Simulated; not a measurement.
**CH8AlNO2: density, localisation and related maps**

The calculation's input:

```
crystal:
  periodic: [false, false, false]
  atoms:
    - { symbol: Al, position_ang: [0.53985, 1.292271, -1.397081] }
    - { symbol: "N", position_ang: [-0.174695, -0.330002, 1.273244] }
    - { symbol: C, position_ang: [-0.3787, -1.751173, 1.434206] }
    - { symbol: O, position_ang: [-0.211798, 0.550342, -2.713893] }
    - { symbol: O, position_ang: [0.187319, 2.907664, -1.051205] }
    - { symbol: H, position_ang: [0.779303, -0.111089, 1.000408] }
    - { symbol: H, position_ang: [1.641734, 0.616162, -0.567354] }
    - { symbol: H, position_ang: [-0.378844, 0.181721, 2.11965] }
    - { symbol: H, position_ang: [-0.141257, -2.268756, 0.500595] }
    - { symbol: H, position_ang: [0.22215, -2.216404, 2.229631] }
    - { symbol: H, position_ang: [-1.430223, -1.95739, 1.651972] }
    - { symbol: H, position_ang: [-0.161294, -0.344935, -3.022908] }
    - { symbol: H, position_ang: [-0.493444, 3.431687, -1.457163] }
basis:
  gaussian: { orbitals: def2-SVP }
hamiltonian:
  xc: { name: BHLYP }
  dispersion: d4
relax:
  f_tol: 0.03
  max_steps: 50
output:
  orbitals: {}
```

Command:

```sh
dft run input.yaml --threads 2 --pin off --max-ram 3072MiB --backend cpu --events-out ev --progress --plain --runs-dir out
```

The fields are those of the relaxed geometry.

Level of theory: RKS BHLYP-D4/def2-SVP.

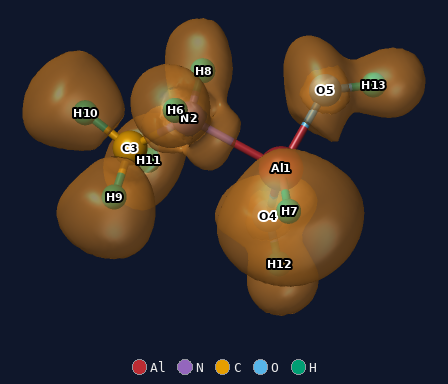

Figure 1. Isosurface of the electron localisation function at 0.75 (orange), seen at a tilt. Core shells and regions of very low density are left out.

> What do the ELF domains correspond to?

At this value the surface marks out four regions around hydrogen nuclei, one joined region spread over several atoms (H, N), in which their bonds and any lone pairs are merged and two joined regions spread over several atoms (H, O), in which their bonds and any lone pairs are merged. Along the contacts the grid gives the following. C–N (1.46 Å): the ELF peaks at about 0.95 between the atoms: a covalent bond. Al–O (1.72 Å): the ELF peaks at about 0.85 in the valence shell of O, 0.6 Å from its nucleus, and is about 0.40 at the midpoint.

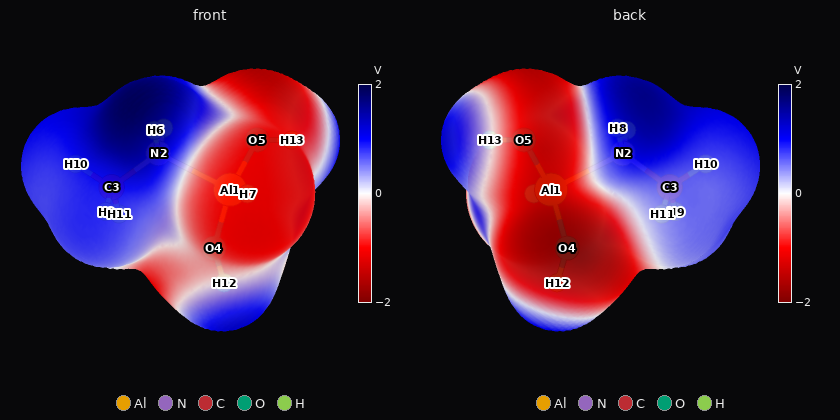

Figure 2. The electrostatic potential painted on the density surface at 0.001 e/bohr³, seen from the front and from behind; red is negative and blue positive.

> Where is the surface potential most negative and most positive?

The most negative region (about −1.9 V, or −44 kcal/mol for a unit charge) lies over O4, the most positive (about +1.9 V, or +44 kcal/mol for a unit charge) over H6. O4 is a likely acceptor of a hydrogen bond.

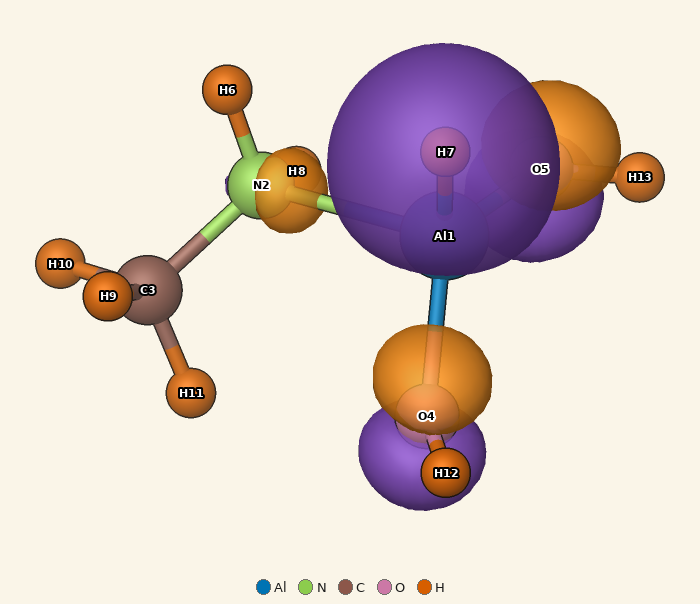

Figure 3. The HOMO at ±0.15 Å⁻³ᐟ² (orange and purple are the two phases), seen at a tilt.

> Describe this orbital and give its energy.

It lies mainly on H7 (about 40 %), Al1 (about 25 %), O5 (about 20 %) and O4 (about 15 %). Its energy is −8.53 eV.

Run time: the BHLYP-D4/def2-SVP relaxation behind this (13 atoms in its input) took 57 s of wall time on 2 threads of Intel Xeon Platinum 8375C (Ice Lake), with a peak memory of 0.26 GiB. The host was shared with other jobs. The program was a development build.
